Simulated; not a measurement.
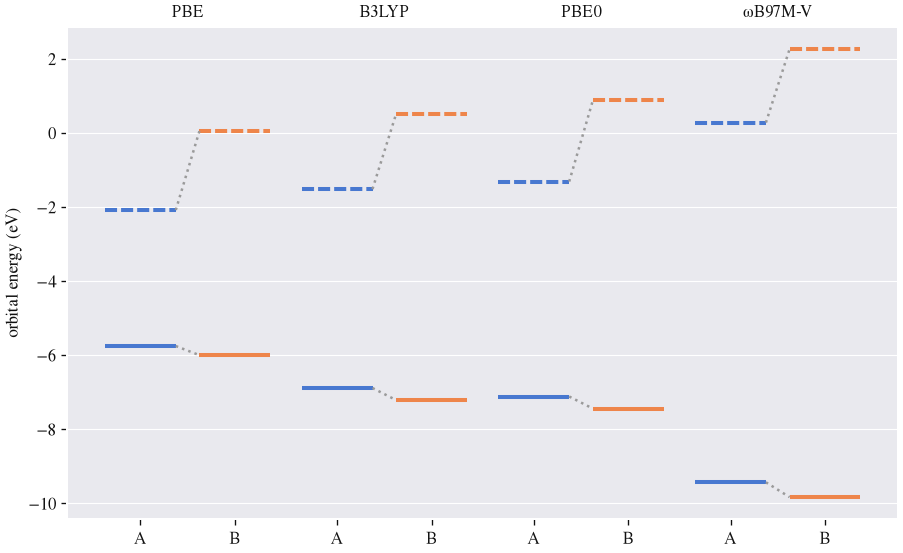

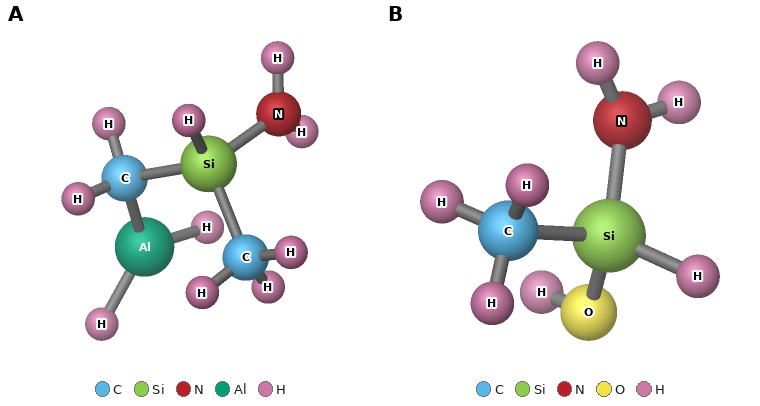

One change: A, C₂H₁₀AlNSi (SMILES C[Si@@H](N)[CH2][AlH2]), becomes B, CH₇NOSi (SMILES C[Si@H](N)O). CH₄Al (bound through C) on Si is replaced by OH. HOMO (solid) and LUMO (dashed) computed in def2-TZVPP at PBE0-D4/def2-TZVP geometries, both minima by their frequencies, gas phase. Empty levels above zero depend strongly on the basis.

### What does the change do to HOMO and LUMO?

PBE: the HOMO falls by 0.25 eV, the LUMO rises by 2.13 eV, and the separation goes from 3.67 to 6.05 eV. B3LYP: the HOMO falls by 0.33 eV, the LUMO rises by 2.03 eV, and the separation goes from 5.37 to 7.72 eV. PBE0: the HOMO falls by 0.33 eV, the LUMO rises by 2.19 eV, and the separation goes from 5.80 to 8.32 eV. ωB97M-V: the HOMO falls by 0.40 eV, the LUMO rises by 1.98 eV, and the separation goes from 9.71 to 12.09 eV.

### Do the functionals agree on the effect?

They agree on the direction for both levels; the HOMO shift lies between −0.40 and −0.25 eV and the LUMO shift between 1.98 and 2.19 eV, while the separations themselves differ by up to 6.0 eV between functionals.

Caveats: one conformer of each flexible molecule.
